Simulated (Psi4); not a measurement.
# Single-point calculation, with input and output: CH₄As

- system: CH₄As, multiplicity 2, SMILES [CH2][AsH2]
- method: PBE/def2-SVP, UKS (Psi4 1.11)

The geometry comes from this level: GFN2-xTB.

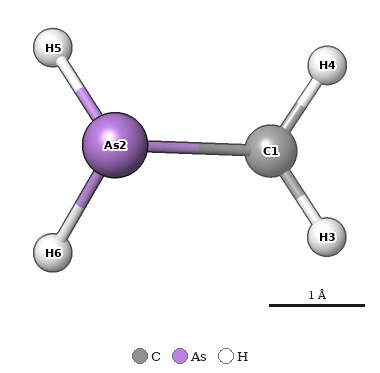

Fig. 1: The structure as given in the input (ball-and-stick view, seen at a tilt; atoms are numbered from 1 in the order of the input).

**The input (calc.in)**
```
memory 1600 mb

molecule {
  0 2
  C     -0.154790    -0.847590     0.019690
  As     0.571540     0.856690     0.335580
  H     -0.764110    -1.306580     0.785600
  H      0.411520    -1.556660    -0.568330
  H      0.666700     1.280320    -1.099250
  H     -0.730860     1.573820     0.526700
  symmetry c1
}

set reference uks
set puream true
set scf_type pk
set dft_radial_points 99
set dft_spherical_points 590
set d_convergence 0.01
set e_convergence 0.01
set maxiter 150

e_tot, wfn = energy("pbe/def2-SVP", return_wfn=True)
print_variables()
```

Machine: 1 thread of AMD EPYC (Zen 5), 16 GiB of memory available, shared host.

Command:
```bash
psi4 calc.in calc.out -n 1
```

**The program's output**
```
Psi4 1.11 release

   => Loading Basis Set <=

    Name: DEF2-SVP
    Role: ORBITAL
    Keyword: BASIS

         ---------------------------------------------------------
                                   SCF
                              UKS Reference
                        1 Threads,   1525 MiB Core
         ---------------------------------------------------------

  ==> Geometry <==

    Molecular point group: c1
    Full point group: C1

    Geometry (in Angstrom), charge = 0, multiplicity = 2:

       Center              X                  Y                   Z               Mass
    ------------   -----------------  -----------------  -----------------  -----------------
         C           -0.600550381927    -1.441351527032    -0.255401944145    12.000000000000
         AS           0.125779618073     0.262928472968     0.060488055855    74.921594570000
         H           -1.209870381927    -1.900341527032     0.510508055855     1.007825032230
         H           -0.034240381927    -2.150421527032    -0.843421944145     1.007825032230
         H            0.220939618073     0.686558472968    -1.374341944145     1.007825032230
         H           -1.176620381927     0.980058472968     0.251608055855     1.007825032230

  Running in c1 symmetry.

  Rotational constants: A =      2.74593  B =      0.34917  C =      0.33606 [cm^-1]
  Rotational constants: A =  82321.00489  B =  10467.89710  C =  10074.75740 [MHz]
  Nuclear repulsion =  102.154768918292945

  Charge       = 0
  Multiplicity = 2
  Electrons    = 43
  Nalpha       = 22
  Nbeta        = 21

  ==> Algorithm <==

  SCF Algorithm Type is PK.
  DIIS enabled.
  MOM disabled.
  Fractional occupation disabled.
  Guess Type is SAD.
  Energy threshold   = 1.00e-02
  Density threshold  = 1.00e-02
  Integral threshold = 1.00e-12

  ==> Primary Basis <==

  Basis Set: DEF2-SVP
    Blend: DEF2-SVP
    Number of shells: 30
    Number of basis functions: 66
    Number of Cartesian functions: 70
    Spherical Harmonics?: true
    Max angular momentum: 2

  ==> DFT Potential <==

   => LibXC <=

    Version 7.1.2

   => Composite Functional: PBE <=

    PBE GGA Exchange-Correlation Functional

    Deriv               =              1
    GGA                 =           TRUE
    Meta                =          FALSE

    Exchange Hybrid     =          FALSE
    MP2 Hybrid          =          FALSE

   => Exchange Functionals <=

    1.0000     XC_GGA_X_PBE

   => Correlation Functionals <=

    1.0000     XC_GGA_C_PBE

   => LibXC Density Thresholds  <==

    XC_GGA_C_PBE:  1.00E-12
    XC_GGA_X_PBE:  1.00E-15

   => Molecular Quadrature <=

    Radial Scheme          =       TREUTLER
    Pruning Scheme         =           NONE
    Nuclear Scheme         =       TREUTLER

    Blocking Scheme        =         OCTREE
    BS radius alpha        =              1
    Pruning alpha          =              1
    Radial Points          =             99
    Spherical Points       =            590
    Total Points           =         333488
    Total Blocks           =           2402
    Max Points             =            256
    Max Functions          =             66
    Weights Tolerance      =       1.00E-15

  ==> Integral Setup <==

  Using in-core PK algorithm.
   Calculation information:
      Number of atoms:                   6
      Number of AO shells:              30
      Number of primitives:             62
      Number of atomic orbitals:        70
      Number of basis functions:        66

      Integral cutoff                 1.00e-12
      Number of threads:                 1

  Performing in-core PK
  Using 4890732 doubles for integral storage.
  We computed 106671 shell quartets total.
  Whereas there are 108345 unique shell quartets.

  ==> DiskJK: Disk-Based J/K Matrices <==

    J tasked:                  Yes
    K tasked:                   No
    wK tasked:                  No
    Memory [MiB]:              618
    Schwarz Cutoff:          1E-12

  Cached 100.0% of DFT collocation blocks in 0.514 [GiB].

  Minimum eigenvalue in the overlap matrix is 6.2509738193E-03.
  Reciprocal condition number of the overlap matrix is 1.3594554636E-03.
    Using symmetric orthogonalization.

  ==> Pre-Iterations <==

  SCF Guess: Superposition of Atomic Densities via on-the-fly atomic UHF (no occupation information).

   -------------------------
    Irrep   Nso     Nmo
   -------------------------
     A         66      66
   -------------------------
    Total      66      66
   -------------------------

  ==> Iterations <==

                        Total Energy        Delta E     RMS |[F,P]|

   @UKS iter SAD: -2272.51487495618176   -2.27251e+03   0.00000e+00
   @UKS iter   1: -2274.35008647368568   -1.83521e+00   3.62922e-02 DIIS/ADIIS
   @UKS iter   2: -2272.92213001710297    1.42796e+00   6.00378e-02 DIIS/ADIIS
   @UKS iter   3: -2275.58045663350413   -2.65833e+00   4.78462e-03 DIIS/ADIIS
   @UKS iter   4: -2275.59915967081542   -1.87030e-02   3.96432e-04 DIIS/ADIIS
   @UKS iter   5: -2275.59957701164240   -4.17341e-04   2.37882e-04 DIIS/ADIIS
  Energy and wave function converged.

  ==> Post-Iterations <==

   Electrons on quadrature grid:
      Nalpha   =   21.9999999974 ; deviation = -2.556e-09
      Nbeta    =   21.0000000279 ; deviation = 2.788e-08
      Ntotal   =   43.0000000253 ; deviation = 2.533e-08

   @Spin Contamination Metric:   3.190090755E-03
   @S^2 Expected:                7.500000000E-01
   @S^2 Observed:                7.531900908E-01
   @S   Expected:                5.000000000E-01
   @S   Observed:                5.000000000E-01

    Orbital Energies [Eh]
    ---------------------

    Alpha Occupied:

       1A   -424.060140     2A    -53.168622     3A    -47.565135
       4A    -47.564933     5A    -47.563804     6A     -9.907225
       7A     -6.726445     8A     -4.832580     9A     -4.832093
      10A     -4.828019    11A     -1.506275    12A     -1.506108
      13A     -1.502887    14A     -1.502706    15A     -1.500905
      16A     -0.644271    17A     -0.530819    18A     -0.384731
      19A     -0.327436    20A     -0.315886    21A     -0.266836
      22A     -0.169514

    Alpha Virtual:

      23A      0.004142    24A      0.007285    25A      0.055885
      26A      0.093604    27A      0.110773    28A      0.271020
      29A      0.288113    30A      0.326829    31A      0.342659
      32A      0.385070    33A      0.395451    34A      0.437200
      35A      0.461901    36A      0.495640    37A      0.504665
      38A      0.545554    39A      0.605635    40A      0.635969
      41A      0.637305    42A      0.666011    43A      0.843235
      44A      0.860946    45A      1.160373    46A      1.357697
      47A      1.370298    48A      1.444524    49A      1.551699
      50A      1.556170    51A      1.617452    52A      1.682940
      53A      1.816496    54A      1.819606    55A      1.935875
      56A      1.966048    57A      2.068206    58A      2.129578
      59A      2.302446    60A      2.680917    61A      2.711542
      62A      2.744654    63A      2.763405    64A      2.835023
      65A      2.861702    66A      2.941372

    Beta Occupied:

       1A   -424.060033     2A    -53.168501     3A    -47.565078
       4A    -47.564828     5A    -47.563572     6A     -9.895030
       7A     -6.726236     8A     -4.832503     9A     -4.832066
      10A     -4.827433    11A     -1.506348    12A     -1.506046
      13A     -1.502358    14A     -1.502345    15A     -1.500254
      16A     -0.627677    17A     -0.517206    18A     -0.376833
      19A     -0.318925    20A     -0.311224    21A     -0.246574

    Beta Virtual:

      22A     -0.101265    23A      0.007730    24A      0.015606
      25A      0.064308    26A      0.101334    27A      0.115893
      28A      0.274342    29A      0.290544    30A      0.329921
      31A      0.345905    32A      0.401092    33A      0.404094
      34A      0.458409    35A      0.473092    36A      0.498525
      37A      0.537813    38A      0.561539    39A      0.627707
      40A      0.643418    41A      0.651791    42A      0.675835
      43A      0.854822    44A      0.865961    45A      1.180262
      46A      1.376668    47A      1.378022    48A      1.450765
      49A      1.557274    50A      1.565872    51A      1.628062
      52A      1.690436    53A      1.823827    54A      1.878423
      55A      1.950032    56A      1.971920    57A      2.112310
      58A      2.174991    59A      2.312821    60A      2.682027
      61A      2.723632    62A      2.748818    63A      2.766402
      64A      2.844833    65A      2.863519    66A      2.945692

    Final Occupation by Irrep:
              A
    DOCC [    21 ]
    SOCC [     1 ]
    NA   [    22 ]
    NB   [    21 ]

  @UKS Final Energy: -2275.59957701164240

   => Energetics <=

    Nuclear Repulsion Energy =            102.1547689182929446
    One-Electron Energy =               -3370.5067613859901030
    Two-Electron Energy =                1082.2767063116593818
    DFT Exchange-Correlation Energy =     -89.5242908556046331
    Empirical Dispersion Energy =           0.0000000000000000
    VV10 Nonlocal Energy =                  0.0000000000000000
    Total Energy =                      -2275.5995770116423955

  UHF NO Occupations:
  HONO-2 :   20  A 1.9995856
  HONO-1 :   21  A 1.9992334
  HONO-0 :   22  A 1.0000000
  LUNO+0 :   23  A 0.0007666
  LUNO+1 :   24  A 0.0004144
  LUNO+2 :   25  A 0.0001973
  LUNO+3 :   26  A 0.0001732

Computation Completed

Properties will be evaluated at   0.000000,   0.000000,   0.000000 [a0]

Properties computed using the SCF density matrix

 Multipole Moments:

 ------------------------------------------------------------------------------------
     Multipole            Electronic (a.u.)      Nuclear  (a.u.)        Total (a.u.)
 ------------------------------------------------------------------------------------

 L = 1.  Multiply by 2.5417464519 to convert [e a0] to [Debye]
 Dipole X            :          3.0880885           -3.1225200           -0.0344315
 Dipole Y            :          4.3939617           -4.4514685           -0.0575068
 Dipole Z            :          1.8563857           -1.8745206           -0.0181350
 Magnitude           :                                                    0.0694365

 ------------------------------------------------------------------------------------

	total time  =          5 seconds =       0.08 minutes

  Variable Map:
  ----------------------------------------------------------------------------
  "CURRENT ENERGY"              =>   -2275.599577011642
  "CURRENT REFERENCE ENERGY"    =>   -2275.599577011642
  "DD SOLVATION ENERGY"         =>       0.000000000000
  "DFT FUNCTIONAL TOTAL ENERGY" =>   -2275.599577011642
  "DFT TOTAL ENERGY"            =>   -2275.599577011642
  "DFT VV10 ENERGY"             =>       0.000000000000
  "DFT XC ENERGY"               =>     -89.524290855605
  "GRID ELECTRONS ALPHA"        =>      21.999999997444
  "GRID ELECTRONS BETA"         =>      21.000000027885
  "GRID ELECTRONS TOTAL"        =>      43.000000025329
  "NUCLEAR REPULSION ENERGY"    =>     102.154768918293
  "ONE-ELECTRON ENERGY"         =>   -3370.506761385990
  "PCM POLARIZATION ENERGY"     =>       0.000000000000
  "PE ENERGY"                   =>       0.000000000000
  "SCF ITERATION ENERGY"        =>   -2275.599577011642
  "SCF ITERATIONS"              =>       5.000000000000
  "SCF TOTAL ENERGY"            =>   -2275.599577011642
  "TWO-ELECTRON ENERGY"         =>    1082.276706311659
  "XC GRID RADIAL POINTS"       =>      99.000000000000
  "XC GRID SPHERICAL POINTS"    =>     590.000000000000
  "XC GRID TOTAL POINTS"        =>  333488.000000000000

  Array Variable Map:
  ----------------------------------------------------------------------------
  "CURRENT DIPOLE"              =>      -0.034431456857 ... -0.018134964506 1 by 3
  "SCF DIPOLE"                  =>      -0.034431456857 ... -0.018134964506 1 by 3
  "SCF TOTAL ENERGIES"          =>   -2272.514874956182 ... -2275.599577011642 1 by 6

    Psi4 run time: 0:00:04.71
```

**Results in brief**

| quantity | value |
| --- | --- |
| outcome | converged |
| total energy | −2275.599577 hartree |
| basis functions | 66 |
| ⟨S²⟩ | 0.753 |
| dipole moment | 0.18 D |
| wall time | 5.7 s |
| peak memory | 0.8 GiB |

**Notes**

These settings are looser than, or depart from, a standard set-up, so the numbers are not reference values for this system.
